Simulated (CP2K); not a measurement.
**CN (SMILES [C]#N) at UPBE/DZVP-MOLOPT-SR-GTH (core potential)**

What is the vertical doublet–quartet gap of CN at UPBE/DZVP-MOLOPT-SR-GTH (core potential)? 

The calculation is run with CP2K 2026.2.

4 further runs of the same task are left out: 3 that didn't finish, 1 set aside as unsound or not needed.

## 1. The system as given

CN: 2 atoms, total charge 0, spin state doublet. SMILES: `[C]#N`. Geometry: relaxed at PBE0-D4/def2-TZVP.

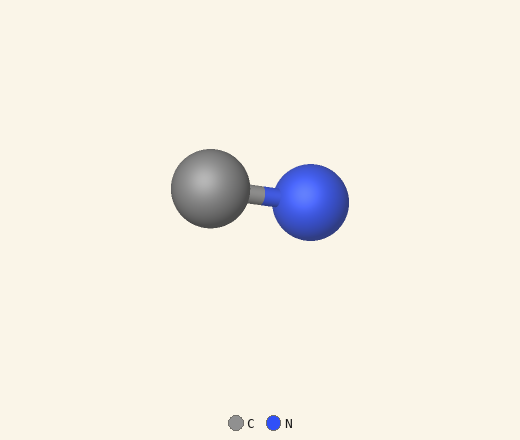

The structure, seen from a chosen angle (carbon grey, nitrogen blue).

## 2. A single-point energy at UPBE/DZVP-MOLOPT-SR-GTH (core potential)

job.inp reads:

```
&GLOBAL
   PROJECT job
   RUN_TYPE ENERGY
   PRINT_LEVEL MEDIUM
&END GLOBAL

&FORCE_EVAL
   METHOD Quickstep
   &DFT
      BASIS_SET_FILE_NAME BASIS_MOLOPT
      POTENTIAL_FILE_NAME GTH_POTENTIALS
      CHARGE 0
      MULTIPLICITY 2
      UNRESTRICTED_KOHN_SHAM T
      &QS
         METHOD GPW
         EPS_DEFAULT 1.0E-10
      &END QS
      &MGRID
         CUTOFF 400
         REL_CUTOFF 50
         NGRIDS 4
      &END MGRID
      &POISSON
         PERIODIC NONE
         POISSON_SOLVER MULTIPOLE
      &END POISSON
      &SCF
         SCF_GUESS ATOMIC
         EPS_SCF 1.0E-06
         MAX_SCF 50
         &OT ON
            MINIMIZER DIIS
            PRECONDITIONER FULL_ALL
         &END OT
         &OUTER_SCF
            EPS_SCF 1.0E-06
            MAX_SCF 8
         &END OUTER_SCF
      &END SCF
      &XC
         &XC_FUNCTIONAL PBE
         &END XC_FUNCTIONAL
      &END XC
      &PRINT
         &MOMENTS
            PERIODIC F
            REFERENCE COM
            MAX_MOMENT 1
         &END MOMENTS
         &MO_CUBES
            NLUMO 3
            NHOMO -1
            WRITE_CUBE F
         &END MO_CUBES
         &HIRSHFELD OFF
         &END HIRSHFELD
      &END PRINT
   &END DFT
   &SUBSYS
      &CELL
         ABC [angstrom] 8 7.3 7.5
         PERIODIC NONE
      &END CELL
      &COORD
         C      0.495600    -0.160400     0.255200
         N     -0.495600     0.160400    -0.255200
      &END COORD
      &TOPOLOGY
         &CENTER_COORDINATES
         &END CENTER_COORDINATES
      &END TOPOLOGY
      &KIND C
         BASIS_SET DZVP-MOLOPT-SR-GTH-q4
         POTENTIAL GTH-PBE-q4
      &END KIND
      &KIND N
         BASIS_SET DZVP-MOLOPT-SR-GTH-q5
         POTENTIAL GTH-PBE-q5
      &END KIND
   &END SUBSYS
&END FORCE_EVAL
```

Started as:

```sh
OMP_NUM_THREADS=1 cp2k.psmp -i job.inp -o job.out
```

Standard output:

```text
CP2K| version string:                                       CP2K version 2026.2
[...]
 GLOBAL| Method name                                                        CP2K
[...]
 GLOBAL| Run type                                                         ENERGY
[...]
 DFT| Spin unrestricted (spin-polarized) Kohn-Sham calculation               UKS
 DFT| Multiplicity                                                             2
[...]
 DFT| Charge                                                                   0
[...]
 FUNCTIONAL| PBE:
 QS| Method:                                                                 GPW
[...]
 QS| Density cutoff [a.u.]:                                                200.0
[...]
 QS| Relative density cutoff [a.u.]:                                        25.0
[...]
                             - Atoms:                                          2
[...]
                             - Spherical basis functions:                     26
[...]
 Number of electrons:                                                          5
[...]
     1 OT DIIS     0.15E+00    0.8     0.14728750       -14.6256620096 -1.46E+01
[...]
    31 OT DIIS     0.15E+00    0.9     0.00000099       -15.4773153151 -2.90E-10
  *** SCF run converged in    31 steps ***
[...]
  Overlap energy of the core charge distribution:               0.00000632031291
  Self energy of the core charge distribution:                -38.18562676651061
  Core Hamiltonian energy:                                     11.04636080897068
  Hartree energy:                                              15.73861695881740
  Exchange-correlation energy:                                 -4.07667263673757
  Total energy:                                               -15.47731531514719
[...]
                     Mulliken Population Analysis
 #  Atom  Element  Kind  Atomic population (alpha,beta) Net charge  Spin moment
       1     C        1         2.223611     1.472677     0.303712     0.750934
       2     N        2         2.776389     2.527323    -0.303712     0.249066
 # Total charge and spin        5.000000     4.000000    -0.000000     1.000000
[...]
  Dipole moment [Debye]
    X=  0.1194015E+01 Y= -0.3885622E+00 Z=  0.6170196E+00  Total=      1.3990586
[...]
 HOMO - LUMO gap [eV] :    2.193038
 ENERGY| Total FORCE_EVAL ( QS ) energy [hartree]            -15.477315315147186
[...]
```

It took 29 s on 1 thread of Arm Neoverse V1, shared host; peak memory 0.53 GiB.

## 3. The quartet, same level

molecule.xyz reads:

```xyz
2

C      0.495600    -0.160400     0.255200
N     -0.495600     0.160400    -0.255200
```

molecule.inp reads:

```
&GLOBAL
   PROJECT_NAME molecule
   RUN_TYPE ENERGY
   PRINT_LEVEL MEDIUM
&END GLOBAL

&FORCE_EVAL
   METHOD QS
   &DFT
      BASIS_SET_FILE_NAME BASIS_MOLOPT
      POTENTIAL_FILE_NAME GTH_POTENTIALS
      MULTIPLICITY 4
      UNRESTRICTED_KOHN_SHAM T
      &QS
         METHOD GPW
         EPS_DEFAULT 1.0E-10
      &END QS
      &MGRID
         CUTOFF 400
         REL_CUTOFF 50
         NGRIDS 4
      &END MGRID
      &POISSON
         PERIODIC NONE
         POISSON_SOLVER MULTIPOLE
      &END POISSON
      &SCF
         SCF_GUESS ATOMIC
         EPS_SCF 1.0E-06
         MAX_SCF 150
         ADDED_MOS 3
         &DIAGONALIZATION
            ALGORITHM STANDARD
         &END DIAGONALIZATION
         &MIXING
            METHOD BROYDEN_MIXING
            ALPHA 0.3
            NBUFFER 8
         &END MIXING
      &END SCF
      &XC
         &XC_FUNCTIONAL PBE
         &END XC_FUNCTIONAL
      &END XC
      &PRINT
         &MOMENTS
            PERIODIC F
            REFERENCE COM
            MAX_MOMENT 1
         &END MOMENTS
         &MO ON
            ENERGIES T
            OCCUPATION_NUMBERS T
            NDIGITS 6
            &EACH
               QS_SCF 0
            &END EACH
            ADD_LAST NUMERIC
         &END MO
         &HIRSHFELD OFF
         &END HIRSHFELD
      &END PRINT
   &END DFT
   &SUBSYS
      &CELL
         ABC 8 7.3 7.5
         PERIODIC NONE
      &END CELL
      &TOPOLOGY
         COORD_FILE_NAME molecule.xyz
         COORD_FILE_FORMAT XYZ
         &CENTER_COORDINATES
         &END CENTER_COORDINATES
      &END TOPOLOGY
      &KIND C
         BASIS_SET DZVP-MOLOPT-SR-GTH-q4
         POTENTIAL GTH-PBE-q4
      &END KIND
      &KIND N
         BASIS_SET DZVP-MOLOPT-SR-GTH-q5
         POTENTIAL GTH-PBE-q5
      &END KIND
   &END SUBSYS
&END FORCE_EVAL
```

Started as:

```sh
OMP_NUM_THREADS=1 cp2k.psmp -i molecule.inp > molecule.out 2>&1
```

Standard output:

```text
CP2K| version string:                                       CP2K version 2026.2
[...]
 GLOBAL| Method name                                                        CP2K
[...]
 GLOBAL| Run type                                                         ENERGY
[...]
 DFT| Spin unrestricted (spin-polarized) Kohn-Sham calculation               UKS
 DFT| Multiplicity                                                             4
[...]
 DFT| Charge                                                                   0
[...]
 FUNCTIONAL| PBE:
 QS| Method:                                                                 GPW
[...]
 QS| Density cutoff [a.u.]:                                                200.0
[...]
 QS| Relative density cutoff [a.u.]:                                        25.0
[...]
                             - Atoms:                                          2
[...]
                             - Spherical basis functions:                     26
[...]
 Number of electrons:                                                          6
[...]
     1 NoMix/Diag. 0.30E+00    0.8     0.61022707       -15.3046891893 -1.53E+01
[...]
   137 Broy./Diag. 0.30E+00    1.1     0.00000037       -15.2425764617 -1.89E-07
  *** SCF run converged in   137 steps ***
[...]
  Overlap energy of the core charge distribution:               0.00000632031291
  Self energy of the core charge distribution:                -38.18562676651061
  Core Hamiltonian energy:                                     11.55139893509987
  Hartree energy:                                              15.57448168806603
  Exchange-correlation energy:                                 -4.18283663868870
  Total energy:                                               -15.24257646172050
[...]
  Ideal and single determinant S**2 :                    3.750000       3.758554
[...]
                     Mulliken Population Analysis
 #  Atom  Element  Kind  Atomic population (alpha,beta) Net charge  Spin moment
       1     C        1         2.814238     0.928779     0.256983     1.885459
       2     N        2         3.185762     2.071221    -0.256983     1.114541
 # Total charge and spin        6.000000     3.000000     0.000000     3.000000
[...]
  Dipole moment [Debye]
    X=  0.1111896E+01 Y= -0.3610209E+00 Z=  0.5733322E+00  Total=      1.3020597
 ENERGY| Total FORCE_EVAL ( QS ) energy [hartree]            -15.242576461720496
[...]
```

Wall time 2.5 min (1 thread of Arm Neoverse V1, shared host); peak memory 1 GiB.

## 4. Outcome

Level: UPBE/DZVP-MOLOPT-SR-GTH (core potential).

```
                                        quantity         value
                           doublet: total energy  -15.47732 Eh
                          doublet: dipole moment        1.40 D
     doublet: HOMO energy (highest over α and β)      -9.24 eV
      doublet: LUMO energy (lowest over α and β)      -7.05 eV
                                   doublet: ⟨S²⟩         0.758
                           quartet: total energy  -15.24258 Eh
                          quartet: dipole moment        1.30 D
     quartet: HOMO energy (highest over α and β)      -2.70 eV
                                   quartet: ⟨S²⟩         3.759
vertical energy of the quartet above the doublet      6.388 eV
```

In words: At this shape the quartet lies 6.39 eV (147 kcal/mol) above the doublet.
